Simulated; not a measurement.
# Run report: CO, single-point calculation

The run: single-point calculation of CO. Method and program: MP2/def2-TZVP, RHF.

The geometry was optimised with B3LYP/def2-SVP.

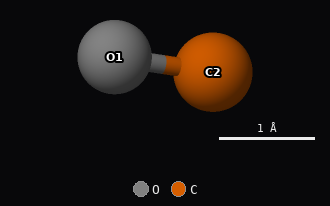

Fig. 1: The structure as given in the input (ball-and-stick view, seen at a tilt; atoms are numbered from 1 in the order of the input).

### The input
```yaml
crystal:
  periodic: [false, false, false]
  atoms:
    - {symbol: O, position_ang: [1.083277, -2.013356, 1.600718]}
    - {symbol: C, position_ang: [0.654923, -1.190144, 0.955082]}
basis:
  gaussian: {orbitals: def2-TZVP}
correlation: {method: mp2, frozen_orbitals: {C: 1, O: 1}}
```

Run as:
```bash
dft run molecule.yaml --threads 1 --pin off --max-ram 3480MiB --events-out events.jsonl --progress --plain --runs-dir runs
```

### Output
```
Functional definition: HF
  name "HF"
  exchange = exact_x
  correlation = 0
407 factors; integrals over basis functions are off by at most 7.0e-4 eV
mean field evaluation 1: about -3067.8033 eV, gradient 2.6e1 eV
mean field evaluation 2: about -3067.8058 eV, gradient 2.6e1 eV
mean field evaluation 4: about -3069.0318 eV, gradient 1.8e0 eV
mean field evaluation 8: about -3069.0419 eV, gradient 6.7e-5 eV
mean field -3069.04191370 eV, -112.7852100572 hartree, gradient 2.7e-6 eV, S^2 0.000000; 0 other end points of the search recorded, 0 dependent functions left out
2 core orbitals not correlated: weight in the atoms' cores, before any rotation towards them, 1.000 or more for the frozen orbitals, at most 0.000 for the correlated occupied ones
reference -3069.04191370 eV, -112.7852100572 hartree; 5, 5 occupied and 55, 55 virtual orbitals, 407 factors
second order -9.61894993 eV of doubles, -0.00000000 eV of singles
Total energy: -3078.66086363 eV, -113.1386999471 hartree
```

### Results in brief

```tsv
quantity	value
outcome	converged
total energy	−113.138700 hartree
SCF energy	−112.785210 hartree
MP2 energy	−113.138700 hartree
correlation energy	−0.353490 hartree
basis functions	62
SCF solution under orbital rotations	stable
hardware	1 thread of Arm Neoverse V2, 112 GiB of memory available, shared host
peak memory	0.085 GiB
```

Run time: the run behind this (2 atoms in its input) took 0.22 s (wall time) on one thread of Arm Neoverse V2. The machine was shared, so the time is rough. The program was a development build.
